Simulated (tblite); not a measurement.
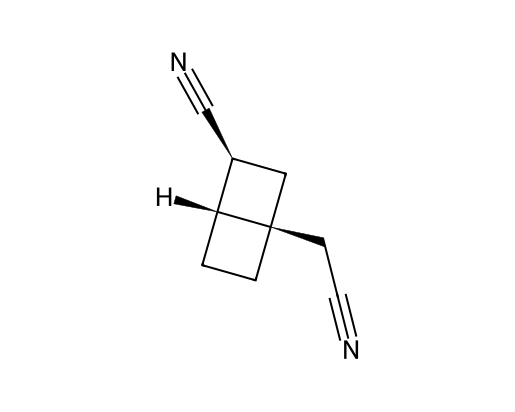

Figure made from data computed with tblite.

A structural formula.

**Write the SMILES.**

N#CC[C@@]12CC[C@@H]1[C@@H](C#N)C2

**Give the formula, hydrogens included.**

C9H10N2.

**An optimisation with GFN2-xTB gave a structure of which point group?**

C1.

The GFN2-xTB harmonic vibrations run behind this (21 atoms in its input) took 3.2 s of wall time on one thread of Intel Xeon at 2.5 GHz, with a peak memory of 0.18 GiB. The host was shared with other jobs.
